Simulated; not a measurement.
**Nudged elastic band of SnPH7O**

SnPH7O, computed with RKS PBE/def2-SVP.

It belongs to a series of runs on one base structure; here: band between the two ends. Figures and captions count atoms from 1; the log counts them from 0 in places.

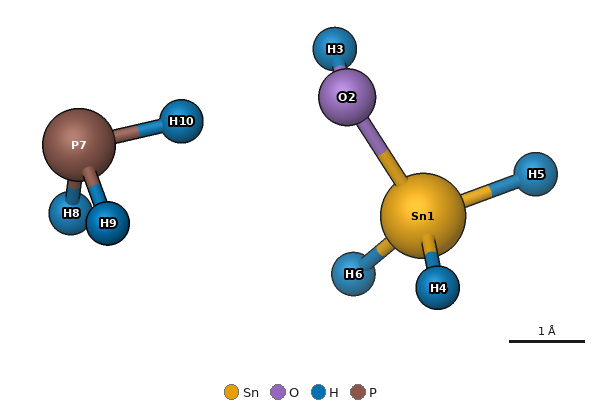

*The input geometry (ball-and-stick view, seen at a tilt; atoms are numbered from 1 in the order of the input). Sticks mark near contacts.*

Bond lengths as drawn: H–O 0.98 Å, H–P 1.44 to 1.45 Å, H–Sn 1.72 to 1.73 Å and O–Sn 2.03 Å.

**Input**
```yaml
crystal:
  periodic: [false, false, false]
  atoms:
    - { symbol: Sn, position_ang: [-0.411484, 0.585929, -0.264182] }
    - { symbol: O, position_ang: [0.152278, 0.065417, 1.611111] }
    - { symbol: H, position_ang: [-0.631163, -0.147924, 2.15421] }
    - { symbol: H, position_ang: [1.099268, 0.937073, -1.006274] }
    - { symbol: H, position_ang: [-1.438622, 1.977573, -0.15996] }
    - { symbol: H, position_ang: [-1.238872, -0.740406, -1.010597] }
    - { symbol: P, position_ang: [1.868154, -3.275213, 1.931197] }
    - { symbol: H, position_ang: [1.019651, -3.80886, 0.893439] }
    - { symbol: H, position_ang: [2.87584, -2.879438, 0.978464] }
    - { symbol: H, position_ang: [1.224452, -1.981054, 1.88319] }
basis:
  gaussian: { orbitals: def2-SVP }
hamiltonian:
  xc: pbe
neb:
  order_check: false
  images: 5
  f_tol: 0.05
  max_iterations: 60
  final_atoms:
    - { symbol: Sn, position_ang: [0.42016385, -0.18788806, -0.41998495] }
    - { symbol: O, position_ang: [-0.73357612, -0.56346143, 2.51873806] }
    - { symbol: H, position_ang: [-1.07247911, -1.47495012, 2.6013898] }
    - { symbol: H, position_ang: [1.18101731, -0.08377573, -1.98105847] }
    - { symbol: H, position_ang: [0.4766772, 1.37263573, 0.30989516] }
    - { symbol: H, position_ang: [-1.20329076, -0.72582729, -0.6433832] }
    - { symbol: P, position_ang: [1.70646137, -1.84285274, 1.04174664] }
    - { symbol: H, position_ang: [0.86582172, -2.94310499, 0.64007552] }
    - { symbol: H, position_ang: [2.70851403, -2.17206211, 0.0589395] }
    - { symbol: H, position_ang: [0.1701925, -0.64561626, 2.88423996] }
  initial_path:
    images:
      - { positions_ang: [[-0.411484, 0.585929, -0.264182], [0.152278, 0.065417, 1.611111], [-0.631163, -0.147924, 2.15421], [1.099268, 0.937073, -1.006274], [-1.438622, 1.977573, -0.15996], [-1.238872, -0.740406, -1.010597], [1.868154, -3.275213, 1.931197], [1.019651, -3.80886, 0.893439], [2.87584, -2.879438, 0.978464], [1.224452, -1.981054, 1.88319]] }
      - { positions_ang: [[-0.27543266, 0.3937406, -0.17120462], [0.0977006, 0.03319097, 1.84886687], [-0.7275596, -0.20667707, 2.32053448], [1.27933379, 0.63462639, -0.85705139], [-1.23563761, 1.79638942, -0.28750363], [-1.09653912, -0.9619653, -0.87122013], [1.72802961, -2.91151677, 1.57136881], [0.89955065, -3.65806319, 0.83209238], [2.79113569, -2.68806445, 0.67297026], [1.05892065, -1.6985636, 1.95174495]] }
      - { positions_ang: [[-0.13938132, 0.20155221, -0.07822723], [0.04312319, 0.00096494, 2.08662274], [-0.8239562, -0.26543015, 2.48685896], [1.45939959, 0.33217978, -0.70782877], [-1.03265322, 1.61520585, -0.41504726], [-0.95420623, -1.18352461, -0.73184325], [1.58790522, -2.54782054, 1.21154062], [0.7794503, -3.50726638, 0.77074577], [2.70643137, -2.49669091, 0.36747653], [0.89338931, -1.4160732, 2.0202999]] }
      - { positions_ang: [[-0.00332999, 0.00936381, 0.01475015], [-0.01145421, -0.03126109, 2.32437861], [-0.92035279, -0.32418322, 2.65318343], [1.63946538, 0.02973317, -0.55860616], [-0.82966883, 1.43402227, -0.5425909], [-0.81187335, -1.40508391, -0.59246638], [1.44778083, -2.18412431, 0.85171244], [0.65934995, -3.35646957, 0.70939915], [2.62172706, -2.30531736, 0.06198279], [0.72785796, -1.13358279, 2.08885485]] }
      - { positions_ang: [[0.13783463, -0.05638681, -0.13016155], [-0.25216151, -0.20866121, 2.38916509], [-0.97106157, -0.70777219, 2.63591889], [1.48664936, -0.00810313, -1.03275693], [-0.39422015, 1.41356009, -0.25842888], [-0.94234582, -1.17866504, -0.60943866], [1.53400767, -2.07036712, 0.91505717], [0.72817387, -3.21868138, 0.68629128], [2.65065605, -2.26089894, 0.06096836], [0.54196947, -0.97092728, 2.35398322]] }
      - { positions_ang: [[0.27899924, -0.12213743, -0.27507325], [-0.49286882, -0.38606132, 2.45395158], [-1.02177034, -1.09136116, 2.61865434], [1.33383333, -0.04593943, -1.5069077], [0.04122852, 1.39309791, 0.02573314], [-1.07281829, -0.95224616, -0.62641093], [1.62023452, -1.95660993, 0.9784019], [0.7969978, -3.08089318, 0.6631834], [2.67958504, -2.21648053, 0.05995393], [0.35608099, -0.80827177, 2.61911159]] }
      - { positions_ang: [[0.42016385, -0.18788806, -0.41998495], [-0.73357612, -0.56346143, 2.51873806], [-1.07247911, -1.47495012, 2.6013898], [1.18101731, -0.08377573, -1.98105847], [0.4766772, 1.37263573, 0.30989516], [-1.20329076, -0.72582729, -0.6433832], [1.70646137, -1.84285274, 1.04174664], [0.86582172, -2.94310499, 0.64007552], [2.70851403, -2.17206211, 0.0589395], [0.1701925, -0.64561626, 2.88423996]] }
```

Machine: 2 threads of Arm Neoverse V1, 24 GiB of memory available, shared host.

Launch command:
```bash
dft run input.yaml --threads 2 --pin off --max-ram 3072MiB --backend cpu --events-out ev --progress --plain --runs-dir out
```

**Output**
```
Engine: dft, aarch64-unknown-linux-gnu
Functional definition: PBE
  parameter kappa = 0.804
  parameter beta = 0.06672455060314922
  exchange = pbe_x(kappa = kappa, mu = beta*pi^2/3)
  correlation = pbe_c(beta = beta)
1047 factors; their error is unknown
mean field evaluation 1: about -17261.9653 eV, gradient 5.8e1 eV
mean field evaluation 2: about -17144.5609 eV, gradient 1.8e2 eV
mean field evaluation 4: about -17268.4166 eV, gradient 8.2e0 eV
mean field evaluation 8: about -17268.6418 eV, gradient 1.5e-1 eV
mean field evaluation 16: about -17268.6250 eV, gradient 2.7e-5 eV
mean field -17268.62496333 eV, -634.6102623080 hartree, gradient 2.7e-5 eV, S^2 0.000000; 0 other end points of the search recorded, 0 dependent functions left out
the calculation of the forces begins
reference -17268.62500814 eV, -634.6102639546 hartree; 26, 26 occupied and 67, 67 virtual orbitals, 1047 factors
1047 factors; their error is unknown
mean field evaluation 32: about -17269.0228 eV, gradient 1.6e-4 eV
mean field -17269.02275229 eV, -634.6248807827 hartree, gradient 6.7e-5 eV, S^2 0.000000; 0 other end points of the search recorded, 0 dependent functions left out
[... from here on the field's lines of each further geometry are left out, up to the last ...]
NEB iter   1: max|band force component| = 5.129e0 eV/Å  barrier→ = 2.4119 eV  barrier← = 2.8097 eV  Δτ_max = 0.2000 Å  (180 SCF iters)
NEB iter   2: max|band force component| = 1.808e0 eV/Å  barrier→ = 1.6948 eV  barrier← = 2.0926 eV  Δτ_max = 0.1998 Å  (151 SCF iters)
NEB iter   3: max|band force component| = 1.053e0 eV/Å  barrier→ = 1.2211 eV  barrier← = 1.6189 eV  Δτ_max = 0.1996 Å  (138 SCF iters)
NEB iter   4: max|band force component| = 9.877e-1 eV/Å  barrier→ = 0.8849 eV  barrier← = 1.2827 eV  Δτ_max = 0.1924 Å  (138 SCF iters)
NEB iter   5: max|band force component| = 3.011e0 eV/Å  barrier→ = 0.7310 eV  barrier← = 1.1287 eV  Δτ_max = 0.0950 Å  (137 SCF iters)
NEB iter   6: max|band force component| = 6.230e-1 eV/Å  barrier→ = 0.5243 eV  barrier← = 0.9221 eV  Δτ_max = 0.1880 Å  (131 SCF iters)
NEB iter   7: max|band force component| = 4.970e-1 eV/Å  barrier→ = 0.3748 eV  barrier← = 0.7726 eV  CI = image 3  Δτ_max = 0.1884 Å  (133 SCF iters)
NEB iter   8: max|band force component| = 1.105e0 eV/Å  barrier→ = 0.6997 eV  barrier← = 1.0975 eV  CI = image 3  Δτ_max = 0.0954 Å  (136 SCF iters)
NEB iter   9: max|band force component| = 1.322e0 eV/Å  barrier→ = 0.8056 eV  barrier← = 1.2034 eV  CI = image 3  Δτ_max = 0.1870 Å  (127 SCF iters)
NEB iter  10: max|band force component| = 1.343e0 eV/Å  barrier→ = 0.9723 eV  barrier← = 1.3701 eV  CI = image 3  Δτ_max = 0.1892 Å  (136 SCF iters)
NEB iter  11: max|band force component| = 5.272e-1 eV/Å  barrier→ = 0.9630 eV  barrier← = 1.3608 eV  CI = image 3  Δτ_max = 0.1933 Å  (142 SCF iters)
NEB iter  12: max|band force component| = 6.507e-1 eV/Å  barrier→ = 0.9432 eV  barrier← = 1.3410 eV  CI = image 3  Δτ_max = 0.1007 Å  (135 SCF iters)
NEB iter  13: max|band force component| = 5.604e-1 eV/Å  barrier→ = 0.9181 eV  barrier← = 1.3159 eV  CI = image 3  Δτ_max = 0.0998 Å  (132 SCF iters)
NEB iter  14: max|band force component| = 2.284e0 eV/Å  barrier→ = 0.9068 eV  barrier← = 1.3045 eV  CI = image 3  Δτ_max = 0.0498 Å  (129 SCF iters)
NEB iter  15: max|band force component| = 9.826e-1 eV/Å  barrier→ = 0.9038 eV  barrier← = 1.3016 eV  CI = image 3  Δτ_max = 0.1006 Å  (126 SCF iters)
NEB iter  16: max|band force component| = 2.493e-1 eV/Å  barrier→ = 0.9031 eV  barrier← = 1.3009 eV  CI = image 3  Δτ_max = 0.2000 Å  (120 SCF iters)
NEB iter  17: max|band force component| = 5.113e-1 eV/Å  barrier→ = 0.9031 eV  barrier← = 1.3009 eV  CI = image 3  Δτ_max = 0.1004 Å  (131 SCF iters)
NEB iter  18: max|band force component| = 4.071e-1 eV/Å  barrier→ = 0.9028 eV  barrier← = 1.3006 eV  CI = image 3  Δτ_max = 0.0996 Å  (122 SCF iters)
NEB iter  19: max|band force component| = 2.262e-1 eV/Å  barrier→ = 0.9027 eV  barrier← = 1.3005 eV  CI = image 3  Δτ_max = 0.1018 Å  (118 SCF iters)
NEB iter  20: max|band force component| = 5.807e-1 eV/Å  barrier→ = 0.9027 eV  barrier← = 1.3005 eV  CI = image 3  Δτ_max = 0.0507 Å  (119 SCF iters)
NEB iter  21: max|band force component| = 7.784e-2 eV/Å  barrier→ = 0.9027 eV  barrier← = 1.3005 eV  CI = image 3  Δτ_max = 0.0997 Å  (113 SCF iters)
NEB iter  22: max|band force component| = 1.238e-1 eV/Å  barrier→ = 0.9027 eV  barrier← = 1.3005 eV  CI = image 3  Δτ_max = 0.0502 Å  (115 SCF iters)
NEB iter  23: max|band force component| = 1.433e-1 eV/Å  barrier→ = 0.9027 eV  barrier← = 1.3004 eV  CI = image 3  Δτ_max = 0.0251 Å  (111 SCF iters)
NEB iter  24: max|band force component| = 1.061e-1 eV/Å  barrier→ = 0.9026 eV  barrier← = 1.3004 eV  CI = image 3  Δτ_max = 0.0251 Å  (111 SCF iters)
the calculation of the forces begins
reference -17268.93435054 eV, -634.6216320782 hartree; 26, 26 occupied and 67, 67 virtual orbitals, 1047 factors
1047 factors; their error is unknown
mean field evaluation 1024: about -17267.7223 eV, gradient 3.0e-4 eV
mean field -17267.72233136 eV, -634.5770911947 hartree, gradient 8.8e-6 eV, S^2 0.000000; 1 other end points of the search recorded, 0 dependent functions left out
the calculation of the forces begins
reference -17267.72237189 eV, -634.5770926844 hartree; 26, 26 occupied and 67, 67 virtual orbitals, 1047 factors
NEB iter  25: max|band force component| = 4.751e-2 eV/Å  barrier→ = 0.9026 eV  barrier← = 1.3004 eV  CI = image 3  Δτ_max = 0.0000 Å  (242 SCF iters)
```

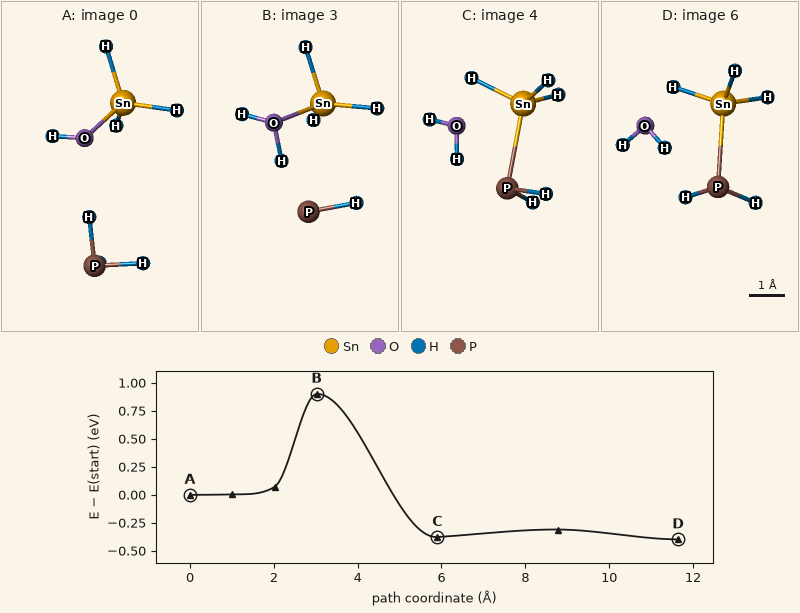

*Images of the last band (counted from 0; ball-and-stick, seen at a tilt) above the energy along the path; the line is a cubic interpolation that uses the forces.*

The highest image is number 3, 0.903 eV above the start and 1.300 eV above the end (the climbing image); the end lies 0.398 eV below the start. The path is 11.65 Å long. The band converged in 25 iterations.

```
Total energy: -17267.72237189 eV, -634.5770926844 hartree
Atom 0 at     0.031693    -0.138266    -0.120752 Å, force    -0.001225    -0.002886    -0.001177 eV/Å
Atom 1 at     0.189665    -0.076503     2.066190 Å, force    -0.000371    -0.001731     0.001315 eV/Å
Atom 2 at    -0.665677    -0.083589     2.551092 Å, force     0.000263     0.001582     0.000477 eV/Å
Atom 3 at     1.548497     0.274166    -0.814275 Å, force    -0.000272     0.001542    -0.000134 eV/Å
Atom 4 at    -0.978342     1.279031    -0.082046 Å, force     0.001293     0.000531     0.000024 eV/Å
Atom 5 at    -0.889158    -1.392536    -0.864589 Å, force    -0.001107     0.000251    -0.000801 eV/Å
Atom 6 at     1.525449    -2.622012     1.406955 Å, force     0.000187    -0.002187     0.000375 eV/Å
Atom 7 at     0.633368    -3.224757     0.452679 Å, force     0.000520     0.000748    -0.000218 eV/Å
Atom 8 at     2.439740    -2.140091     0.405429 Å, force     0.000389     0.000655     0.000869 eV/Å
Atom 9 at     0.684267    -1.142345     2.009915 Å, force     0.000324     0.001494    -0.000729 eV/Å
Dipole moment:    -0.492191     0.378884    -0.137645 e Å
this run last wrote the band of iteration 25 to [file]
```

**The last band as extended XYZ (Å, eV, eV/Å)**
```
10
Properties=species:S:1:pos:R:3:forces:R:3 image=0 energy=-17268.62496
Sn   -0.4115    0.5859   -0.2642   -0.0038   0.0062   0.0012
O     0.1523    0.0654    1.6111   -0.0052  -0.0054   0.0129
H    -0.6312   -0.1479    2.1542    0.0079   0.0026  -0.0104
H     1.0993    0.9371   -1.0063   -0.0014  -0.0001  -0.0021
H    -1.4386    1.9776   -0.1600    0.0019  -0.0024  -0.0018
H    -1.2389   -0.7404   -1.0106   -0.0005   0.0000  -0.0005
P     1.8682   -3.2752    1.9312   -0.0036   0.0106  -0.0145
H     1.0197   -3.8089    0.8934    0.0052   0.0005   0.0053
H     2.8758   -2.8794    0.9785   -0.0107  -0.0016   0.0112
H     1.2245   -1.9811    1.8832    0.0104  -0.0104  -0.0012
10
Properties=species:S:1:pos:R:3:forces:R:3 image=1 energy=-17268.62072
Sn   -0.2891    0.3978   -0.1604   -0.0014   0.0022  -0.0007
O     0.0821    0.1514    1.8172   -0.0003   0.0005  -0.0012
H    -0.7450   -0.0620    2.2907    0.0001  -0.0002  -0.0009
H     1.2885    0.6531   -0.7946   -0.0016   0.0025  -0.0012
H    -1.3110    1.7834   -0.3524   -0.0014   0.0022  -0.0001
H    -1.0512   -1.0242   -0.7913   -0.0016   0.0023  -0.0009
P     1.8311   -3.1575    1.6816    0.0009  -0.0023   0.0015
H     0.8506   -3.5403    0.6950    0.0018  -0.0024   0.0014
H     2.6898   -2.5720    0.6825    0.0021  -0.0033   0.0019
H     1.1738   -1.8966    1.9424    0.0012  -0.0015   0.0001
10
Properties=species:S:1:pos:R:3:forces:R:3 image=2 energy=-17268.55427
Sn   -0.1422    0.1465   -0.0737   -0.0482   0.0765   0.0115
O     0.1035    0.0886    1.9467   -0.0221   0.0509  -0.0355
H    -0.7530   -0.0372    2.3998   -0.0214   0.0193  -0.0432
H     1.4599    0.3503   -0.6661   -0.0252   0.0174   0.0375
H    -1.1417    1.5273   -0.3447   -0.0433   0.0696  -0.0774
H    -0.8951   -1.2905   -0.6818   -0.0046   0.0265   0.0537
P     1.7165   -2.9101    1.4800    0.0526  -0.0809   0.0236
H     0.6809   -3.2486    0.5338    0.0100  -0.0073   0.0278
H     2.4644   -2.1824    0.4840    0.0053  -0.0152   0.0232
H     1.0262   -1.7109    1.9325    0.0969  -0.1567  -0.0213
10
Properties=species:S:1:pos:R:3:forces:R:3 image=3 energy=-17267.72233
Sn    0.0317   -0.1383   -0.1208   -0.0012  -0.0029  -0.0012
O     0.1897   -0.0765    2.0662   -0.0004  -0.0017   0.0013
H    -0.6657   -0.0836    2.5511    0.0003   0.0016   0.0005
H     1.5485    0.2742   -0.8143   -0.0003   0.0015  -0.0001
H    -0.9783    1.2790   -0.0820    0.0013   0.0005   0.0000
H    -0.8892   -1.3925   -0.8646   -0.0011   0.0003  -0.0008
P     1.5254   -2.6220    1.4070    0.0002  -0.0022   0.0004
H     0.6334   -3.2248    0.4527    0.0005   0.0007  -0.0002
H     2.4397   -2.1401    0.4054    0.0004   0.0007   0.0009
H     0.6843   -1.1423    2.0099    0.0003   0.0015  -0.0007
10
Properties=species:S:1:pos:R:3:forces:R:3 image=4 energy=-17269.00143
Sn    0.0586   -0.5670   -0.5032   -0.0260   0.0156   0.0203
O     0.6204    0.3050    2.6212    0.0274   0.0357  -0.0314
H    -0.3322    0.2409    2.8223   -0.0080  -0.0422   0.0029
H     1.2379    0.6871   -0.5282    0.0097  -0.0111   0.0023
H    -1.4440    0.0114    0.1285   -0.0060   0.0307  -0.0129
H    -0.2220   -1.1064   -2.1337   -0.0010  -0.0028   0.0292
P     0.7799   -2.5165    0.9733    0.0217  -0.0008   0.0049
H     0.6752   -3.5123   -0.0648    0.0012   0.0021   0.0115
H     2.1744   -2.2855    0.6939    0.0183  -0.0052  -0.0009
H     0.9714   -0.5237    3.0013   -0.0374  -0.0220  -0.0256
10
Properties=species:S:1:pos:R:3:forces:R:3 image=5 energy=-17268.93431
Sn    0.3680   -0.3174   -0.7253   -0.0304  -0.0017  -0.0113
O    -0.3070   -0.2603    2.9503    0.0105   0.0030  -0.0107
H    -0.6848   -1.0512    3.3777    0.0069  -0.0172  -0.0029
H     1.6289    0.6462   -1.4172    0.0029  -0.0048   0.0055
H    -0.7838    0.6954    0.0531    0.0121   0.0023   0.0133
H    -0.4148   -1.1964   -1.9978    0.0197  -0.0088  -0.0106
P     1.4528   -1.8984    0.9543   -0.0020   0.0161   0.0137
H     0.3760   -2.8520    0.8687   -0.0059   0.0126   0.0106
H     2.2317   -2.5882   -0.0469   -0.0092   0.0009  -0.0063
H     0.6524   -0.4446    2.9938   -0.0047  -0.0024  -0.0012
10
Properties=species:S:1:pos:R:3:forces:R:3 image=6 energy=-17269.02275
Sn    0.4202   -0.1879   -0.4200    0.0062  -0.0066  -0.0039
O    -0.7336   -0.5635    2.5187    0.0037  -0.0068   0.0117
H    -1.0725   -1.4749    2.6014   -0.0033   0.0060  -0.0056
H     1.1810   -0.0838   -1.9811    0.0003   0.0004  -0.0032
H     0.4767    1.3726    0.3099   -0.0011   0.0006   0.0032
H    -1.2033   -0.7258   -0.6434   -0.0008   0.0006   0.0043
P     1.7065   -1.8429    1.0417   -0.0043  -0.0130  -0.0096
H     0.8658   -2.9431    0.6401   -0.0024   0.0040   0.0062
H     2.7085   -2.1721    0.0589    0.0046   0.0110   0.0028
H     0.1702   -0.6456    2.8842   -0.0027   0.0039  -0.0059
```

**Summary**

| quantity | value |
| --- | --- |
| outcome | converged |
| highest image above the start | 0.903 eV |
| highest image above the end | 1.300 eV |
| wall time | 3.1 min (CPU time 6 min) |
| peak memory | 0.13 GiB |

**Remarks**

Whether the highest image is a saddle point, and of what order, was not checked.
